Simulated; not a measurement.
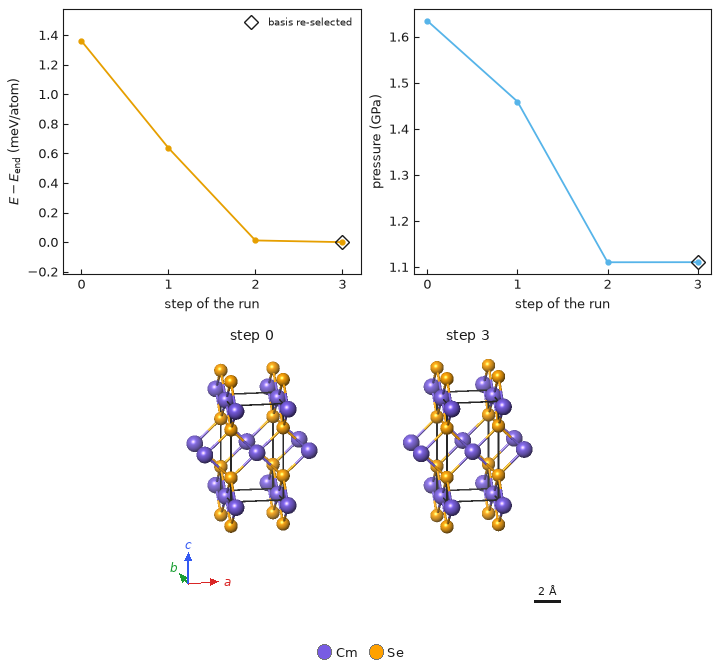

First and last geometry of a relaxation of solid CmSe (built on the PtS type), with the history of the run. Style: ball-and-stick. Shown: the cell of the calculation, slightly off an axis.

Case: volume × 0.960.

These are results of DFT PBE+U, scalar-relativistic, plane waves, PAW, not measurements.

Input file:
```yaml
crystal:
  lattice:
    - [4.1993065845, 0.0, 0.0]
    - [0.0, 4.1993065845, 0.0]
    - [0.0, 0.0, 7.7894337202]
  atoms:
    - { symbol: Cm, position: [0.0, 0.5, 0.0], spin: 7.65 }
    - { symbol: Cm, position: [0.5, 0.0, 0.5], spin: 7.65 }
    - { symbol: Se, position: [0.0, 0.0, 0.25] }
    - { symbol: Se, position: [0.0, 0.0, 0.75] }
basis:
  ecutwfc: 420
  ecutrho_ratio: 4
kpoints:
  mp_grid: { grid: [8, 8, 4] }
hamiltonian:
  xc: pbe
  hubbard:
    sites:
      - { species: Cm, l: f, u_eff: 4.0, starting_ns: start.occupation_matrices }
    ns_hold: { iters: 6 }
scf:
  occupations: { method: gaussian, width: 0.05 }
  lower_state_search: "off"
output:
  forces: true
  stress: true
  eigenvalues: true
  populations: true
magnetization:
  spin_polarized: true
relax:
  f_tol: 0.01
  max_steps: 40
  cell: { stress_tol: 0.1, fix: [volume] }
```

What do the curves and the structures tell?

It converged. The atoms keep their places relative to the cell (all moves are under 0.005 Å). The drawn cell changes at constant volume: a = b 4.199 → 4.149 Å (−1.2 %), c 7.789 → 7.981 Å (+2.5 %). Near-neighbour distances that change, for instance: Cm1–Se3 2.864 → 2.878 Å. Among the angles between lasting bonds that change: Se3–Cm1–Se4 85.7° → 87.8°, Se3–Cm1–Se3 94.3° → 92.2°, Cm1–Se3–Cm1 94.3° → 92.2°. The space group stays P4_2/mmc (No. 131). Over 2 accepted moves (3 points after the start) the energy falls by 1.4 meV per atom. All forces vanish by symmetry, so only the cell relaxes. The pressure goes from 1.63 to 1.11 GPa. At 1 point the geometry stayed and the basis and grid were re-selected for the new cell (energy shift of less than 0.05 meV per atom at most each time). The run may lie on a higher electronic state than the lowest, so the end point isn't shown to be the ground-state structure. The run took of the order of 6 core-minutes on a shared host.
